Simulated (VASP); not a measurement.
**Mo: potential calculation**

Mo (Im-3m, 1 atom in the cell), computed with Kohn-Sham DFT of a periodic cell, PBE, VASP PAW PBE potentials, recommended, no spin polarisation (VASP 6.6.1).

The structure was built on a prototype by a generator; it need not be a known phase.

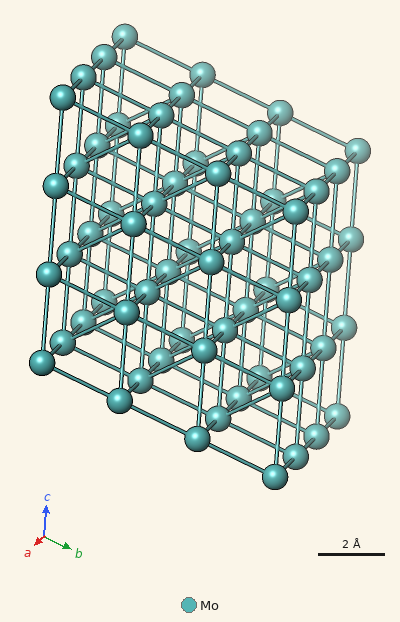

Figure 1. The structure as given in the input (ball-and-stick view of the cell of the calculation, repeated 3 × 3 × 3, seen slightly off an axis).

**INCAR**
```
SYSTEM = Mo
  PREC = Accurate
  ENCUT = 700
  EDIFF = 1E-7
  ISMEAR = 1
  SIGMA = 0.1
  LREAL = .False.
  LASPH = .True.
  NELM = 80
  ALGO = Fast
  ISIF = 2
  LWAVE = .False.
  LCHARG = .True.
  GGA = PE
  LVHAR = .True.
```

**KPOINTS**
```
Automatic mesh
0
Gamma
  18 18 18
  0 0 0
```

**POSCAR**
```
Mo                                      
1.0
   -1.5811717794      1.5811717794      1.5811717794
    1.5811717794     -1.5811717794      1.5811717794
    1.5811717794      1.5811717794     -1.5811717794
  Mo            
     1
Direct
     0.0000000000000000    0.0000000000000000    0.0000000000000000
```

Machine: 1 thread of Intel Xeon (Granite Rapids), 64 GiB of memory available, shared host.

Launched with:
```bash
cat potpaw_PBE.64/Mo_sv/POTCAR > POTCAR
mpirun -np 1 vasp_std > vasp.out
```

**OSZICAR**
```
N       E                     dE             d eps       ncg     rms          rms(c)
DAV:   1     0.113577173799E+03    0.11358E+03   -0.98032E+03  4314   0.164E+03
DAV:   2    -0.979950354728E+01   -0.12338E+03   -0.11950E+03  4650   0.389E+02
DAV:   3    -0.115943226061E+02   -0.17948E+01   -0.17767E+01  4919   0.468E+01
DAV:   4    -0.116003327040E+02   -0.60101E-02   -0.60054E-02  4679   0.304E+00
DAV:   5    -0.116003634477E+02   -0.30744E-04   -0.30744E-04  5021   0.220E-01    0.144E+01
RMM:   6    -0.110116111572E+02    0.58875E+00   -0.99949E-01  4358   0.104E+01    0.417E+00
RMM:   7    -0.109362945638E+02    0.75317E-01   -0.35886E-01  4530   0.558E+00    0.121E+00
RMM:   8    -0.109344410313E+02    0.18535E-02   -0.20070E-02  4673   0.170E+00    0.283E-01
RMM:   9    -0.109339325688E+02    0.50846E-03   -0.26261E-03  4726   0.538E-01    0.456E-02
RMM:  10    -0.109339415001E+02   -0.89314E-05   -0.61133E-04  4778   0.253E-01    0.535E-02
RMM:  11    -0.109339369727E+02    0.45275E-05   -0.48044E-05  4751   0.978E-02    0.349E-03
RMM:  12    -0.109339364754E+02    0.49723E-06   -0.53763E-06  4853   0.355E-02    0.304E-03
RMM:  13    -0.109339368772E+02   -0.40181E-06   -0.57205E-07  4385   0.108E-02    0.416E-04
RMM:  14    -0.109339368416E+02    0.35616E-07   -0.11739E-07  3258   0.499E-03
   1 F= -.10933937E+02 E0= -.10934008E+02  d E =0.214933E-03
```

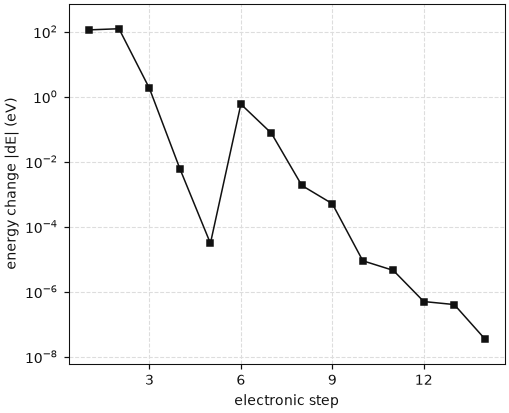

Figure 2. Convergence of the self-consistent field: energy change |dE| against the electronic step. It takes 14 electronic steps. The density is held fixed in the first few steps, and dE rises again when its update begins.

**Parts of OUTCAR**
```
SYSTEM = Mo
   PREC = Accurate
   ENCUT = 700
   EDIFF = 1E-7
   ISMEAR = 1
   LREAL = .False.
   LASPH = .True.
   NELM = 80
   ISIF = 2
   GGA = PE

 ion  position               nearest neighbor table
   1  0.000  0.000  0.000-

  LATTYP: Found a body centered cubic cell.
 ALAT       =     3.1623435588

  Lattice vectors:

 A1 = (  -1.5811717794,   1.5811717794,   1.5811717794)
 A2 = (   1.5811717794,  -1.5811717794,   1.5811717794)
 A3 = (   1.5811717794,   1.5811717794,  -1.5811717794)

Analysis of symmetry for initial positions (statically):
=====================================================================
 Subroutine PRICEL returns:
 Original cell was already a primitive cell.

 Routine SETGRP: Setting up the symmetry group for a
 body centered cubic supercell.

 Subroutine GETGRP returns: Found 48 space group operations
 (whereof 48 operations were pure point group operations)
 out of a pool of 48 trial point group operations.

The static configuration has the point symmetry O_h .

Analysis of symmetry for dynamics (positions and initial velocities):
=====================================================================
 Subroutine PRICEL returns:
 Original cell was already a primitive cell.

 Routine SETGRP: Setting up the symmetry group for a
 body centered cubic supercell.

 Subroutine GETGRP returns: Found 48 space group operations
 (whereof 48 operations were pure point group operations)
 out of a pool of 48 trial point group operations.

The dynamic configuration has the point symmetry O_h .

 Subroutine INISYM returns: Found 48 space group operations
 (whereof 48 operations are pure point group operations),
 and found     1 'primitive' translations

----------------------------------------------------------------------------------------

                                     Primitive cell

  volume of cell :      15.8124

  direct lattice vectors                    reciprocal lattice vectors
    -1.581171779  1.581171779  1.581171779     0.000000000  0.316221176  0.316221176
     1.581171779 -1.581171779  1.581171779     0.316221176  0.000000000  0.316221176
     1.581171779  1.581171779 -1.581171779     0.316221176  0.316221176  0.000000000

  length of vectors
     2.738669857  2.738669857  2.738669857     0.447204276  0.447204276  0.447204276

  position of ions in fractional coordinates (direct lattice)
     0.000000000  0.000000000  0.000000000

  ion indices of the primitive-cell ions
   primitive index   ion index
                 1           1

----------------------------------------------------------------------------------------

 KPOINTS: Automatic mesh

Automatic generation of k-mesh.
 Grid dimensions read from file:
 generate k-points for:   18   18   18

 Generating k-lattice:

  Cartesian coordinates                     Fractional coordinates (reciprocal lattice)
     0.000000000  0.017567843  0.017567843     0.055555556  0.000000000  0.000000000
     0.017567843  0.000000000  0.017567843     0.000000000  0.055555556  0.000000000
     0.017567843  0.017567843  0.000000000     0.000000000  0.000000000  0.055555556

  Length of vectors
     0.024844682  0.024844682  0.024844682

  Shift w.r.t. Gamma in fractional coordinates (k-lattice)
     0.000000000  0.000000000  0.000000000

 Subroutine IBZKPT returns following result:
 ===========================================

 Found    195 irreducible k-points:

 Following reciprocal coordinates:
            Coordinates               Weight
  0.000000  0.000000  0.000000      1.000000
  0.055556  0.000000  0.000000     12.000000
  0.111111  0.000000  0.000000     12.000000
  0.166667  0.000000  0.000000     12.000000
  0.222222  0.000000  0.000000     12.000000
  0.277778  0.000000  0.000000     12.000000
  0.333333  0.000000  0.000000     12.000000
  0.388889  0.000000  0.000000     12.000000
  0.444444  0.000000  0.000000     12.000000
  0.500000  0.000000  0.000000      6.000000
  0.055556  0.055556  0.000000     24.000000
  0.111111  0.055556  0.000000     48.000000
  0.166667  0.055556  0.000000     48.000000
  0.222222  0.055556 -0.000000     48.000000
  0.277778  0.055556 -0.000000     48.000000
  0.333333  0.055556  0.000000     48.000000
  0.388889  0.055556 -0.000000     48.000000
  0.444444  0.055556  0.000000     48.000000
  0.111111  0.111111  0.000000     24.000000
  0.166667  0.111111  0.000000     48.000000
  0.222222  0.111111  0.000000     48.000000
  0.277778  0.111111  0.000000     48.000000
  0.333333  0.111111  0.000000     48.000000
  0.388889  0.111111  0.000000     48.000000
 [... further k-points ...]
   k-points           NKPTS =    195   k-points in BZ     NKDIM =    195   number of bands    NBANDS=     11
   number of dos      NEDOS =    301   number of ions     NIONS =      1
   total plane-waves  NPLWV =  13824
   dimension x,y,z NGX =    24 NGY =   24 NGZ =   24
   dimension x,y,z NGXF=    48 NGYF=   48 NGZF=   48
   ions per type =               1
   NGX,Y,Z   is equivalent  to a cutoff of  14.57, 14.57, 14.57 a.u.
   NGXF,Y,Z  is equivalent  to a cutoff of  29.14, 29.14, 29.14 a.u.
 SYSTEM =  Mo
   PREC   = accura    normal or accurate (medium, high low for compatibility)
   ISTART =      0    job   : 0-new  1-cont  2-samecut
   ICHARG =      2    charge: 1-file 2-atom 10-const
   ISPIN  =      1    spin polarized calculation?
   LNONCOLLINEAR =      F non collinear calculations
   LSORBIT =      F    spin-orbit coupling
   LASPH  =      T    aspherical Exc in radial PAW
   ENCUT  =  700.0 eV  51.45 Ry    7.17 a.u.   5.91  5.91  5.91*2*pi/ulx,y,z
   NELM   =     80;   NELMIN=  2; NELMDL= -5     # of ELM steps
   EDIFF  = 0.1E-06   stopping-criterion for ELM
   LREAL  =      F    real-space projection
   EDIFFG = 0.1E-05   stopping-criterion for IOM
   NSW    =      0    number of steps for IOM
   IBRION =     -1    ionic relax: 0-MD 1-quasi-New 2-CG
   NFREE  =      0    steps in history (QN), initial steepest desc. (CG)
   ISIF   =      2    stress and relaxation
   ISYM   =      2    0-nonsym 1-usesym 2-fastsym
   POTIM  = 0.5000    time-step for ionic-motion
   TEBEG  =    0.0;   TEEND  =   0.0 temperature during run
   PSTRESS=    0.0 pullay stress
   NELECT =      14.0000    total number of electrons
   NUPDOWN=      -1.0000    fix difference up-down
   EMIN   =  10.00;   EMAX   =-10.00  energy-range for DOS
   EFERMI =   0.00;   METHOD = LEGACY
   ISMEAR =     1;   SIGMA  =   0.10  broadening in eV -4-tet -1-fermi 0-gaus
   EFERMI_NEDOS =   21; number of points for ismear=-14 and -15
   IALGO  =     68    algorithm
   IMIX   =      4    mixing-type and parameters
     AMIX     =   0.40;   BMIX     =  1.00
     AMIX_MAG =   1.60;   BMIX_MAG =  1.00
  volume/ion in A,a.u.               =      15.81       106.71
  Fermi-wavevector in a.u.,A,eV,Ry     =   1.571997  2.970644 33.622383  2.471175
  Thomas-Fermi vector in A             =   2.673498
   LORBIT       =      0    0 simple, 1 ext, 2 COOP (PROOUT), +10 PAW based schemes
   GGA     = PE    functional components
   LHFCALC =     F    Hartree Fock is set to
   AEXX    =    0.0000 exact exchange contribution
   IVDW    =     0    specifies the selected vdW correction
   LEPSILON=     F    determine dielectric tensor
   LRPA    =     F    only Hartree local field effects (RPA)
 non-spin polarized calculation
 RMM-DIIS sequential band-by-band and
 Methfessel and Paxton  Order N= 1 SIGMA  =   0.10
  energy-cutoff  :      700.00
  volume of cell :       15.81
 maximum number of plane-waves:       682
   NGX = 11   NGY = 11   NGZ = 11

 number of electron      14.0000002 magnetization

 Free energy of the ion-electron system (eV)
  ---------------------------------------------------
  ext. energy  EPLUGINS =         0.00000000
  ---------------------------------------------------
  free energy    TOTEN  =       -10.93393684 eV

  energy without entropy =      -10.93415177  energy(sigma->0) =      -10.93400849

 E-fermi :  12.4190     XC(G=0): -13.3254     alpha+bet :-19.7594

 val. band max:       12.4046158781   @ k =   0.3889   0.1111   0.0000
 cond. band min:      12.4306353028   @ k =  -0.3889   0.4444   0.2778
 fundamental gap:      0.0260194247
 Fermi energy:        12.4189695000

 k-point     1 :       0.0000    0.0000    0.0000
  band No.  band energies     occupation
      1     -48.8700      2.00000
      2     -22.1635      2.00000
      3     -22.1635      2.00000
      4     -22.1635      2.00000
      5       5.2119      2.00000
      6      11.0671      2.00000
      7      11.0671      2.00000
      8      11.0671      2.00000
      9      14.0504     -0.00000
     10      14.0504     -0.00000
     11      27.2236      0.00000

 k-point     2 :       0.0556    0.0000    0.0000
  band No.  band energies     occupation
      1     -48.8625      2.00000
      2     -22.2070      2.00000
      3     -22.1769      2.00000
      4     -22.1638      2.00000
      5       5.3474      2.00000
      6      10.9909      2.00000
      7      11.0551      2.00000
      8      11.1934      2.00000
      9      13.9371     -0.00000
     10      14.0524     -0.00000
     11      27.3297      0.00000

 k-point     3 :       0.1111    0.0000    0.0000
  band No.  band energies     occupation
      1     -48.8410      2.00000
      2     -22.3313      2.00000
      3     -22.2155      2.00000
      4     -22.1646      2.00000
      5       5.7344      2.00000
      6      10.7791      2.00000
      7      11.0017      2.00000
      8      11.5672      2.00000
      9      13.6866     -0.00000
     10      14.0632     -0.00000
     11      27.5668      0.00000

 k-point     4 :       0.1667    0.0000    0.0000
  band No.  band energies     occupation
      1     -48.8078      2.00000
      2     -22.5186      2.00000
      3     -22.2741      2.00000
      4     -22.1660      2.00000
      5       6.3068      2.00000
      6      10.4741      2.00000
      7      10.8887      2.00000
      8      12.1723      2.00269
      9      13.4894     -0.00000
     10      14.0953     -0.00000
     11      27.7305      0.00000

 k-point     5 :       0.2222    0.0000    0.0000
  band No.  band energies     occupation
      1     -48.7669      2.00000
      2     -22.7435      2.00000
      3     -22.3453      2.00000
      4     -22.1677      2.00000
      5       6.9221      2.00000
      6      10.1272      2.00000
      7      10.8097      2.00000
      8      12.9803     -0.00000
      9      13.4712     -0.00000
     10      14.1609     -0.00000
     11      27.4867      0.00000

 [... the levels of 18 k-points are left out ...]

 k-point    24 :       0.3889    0.1111    0.0000
  band No.  band energies     occupation
      1     -48.6173      2.00000
      2     -23.4294      2.00000
      3     -22.6319      2.00000
      4     -22.2327      2.00000
      5       7.5610      2.00000
      6       9.2159      2.00000
      7      12.4046      1.24019
      8      13.9502     -0.00000
      9      15.0653      0.00000
     10      17.7149      0.00000
     11      23.9704      0.00000

 [... further k-points ...]

------------------------ aborting loop because EDIFF is reached ----------------------------------------

  FORCE on cell =-STRESS in cart. coord.  units (eV):
  Direction    XX          YY          ZZ          XY          YZ          ZX
  --------------------------------------------------------------------------------------
  -------------------------------------------------------------------------------------
  Total       -0.0024360     -0.0024360     -0.0024360      0.0000000      0.0000000      0.0000000
  in kB       -0.2468277     -0.2468277     -0.2468277      0.0000000      0.0000000      0.0000000
  external PRESSURE =      -0.2468277 kB  Pullay stress =       0.0000000 kB

 VOLUME and BASIS-vectors are now :
 -----------------------------------------------------------------------------
  energy-cutoff  :      700.00
  volume of cell :       15.81
      direct lattice vectors                 reciprocal lattice vectors
    -1.581171779  1.581171779  1.581171779     0.000000000  0.316221176  0.316221176
     1.581171779 -1.581171779  1.581171779     0.316221176  0.000000000  0.316221176
     1.581171779  1.581171779 -1.581171779     0.316221176  0.316221176  0.000000000

 POSITION                                       TOTAL-FORCE (eV/Angst)
 -----------------------------------------------------------------------------------
      0.00000      0.00000      0.00000        -0.000000     -0.000000      0.000000
 -----------------------------------------------------------------------------------
    total drift:                                0.000000      0.000000      0.000000

  FREE ENERGIE OF THE ION-ELECTRON SYSTEM (eV)
  ---------------------------------------------------
  free  energy   TOTEN  =       -10.9339368416 eV

  energy  without entropy=      -10.9341517750  energy(sigma->0) =      -10.93400849
```

**CONTCAR**
```
Mo
   1.00000000000000
    -1.5811717794000000    1.5811717794000000    1.5811717794000000
     1.5811717794000000   -1.5811717794000000    1.5811717794000000
     1.5811717794000000    1.5811717794000000   -1.5811717794000000
  Mo
     1
Direct
     0.0000000000000000    0.0000000000000000    0.0000000000000000

  0.00000000E+00  0.00000000E+00  0.00000000E+00
```

**Results in brief**

- outcome: converged
- space group (tolerance 0.01 Å): Im-3m (229)
- electrons treated: 14
- free energy: −10.9339 eV
- Fermi energy of the self-consistent step: 12.419 eV
- gap on the k-point mesh: none (metallic)
- pressure: −0.02 GPa
- largest force (length of the vector): under 0.001 eV/Å
- wall time: 14 s
- peak memory: 0.17 GiB
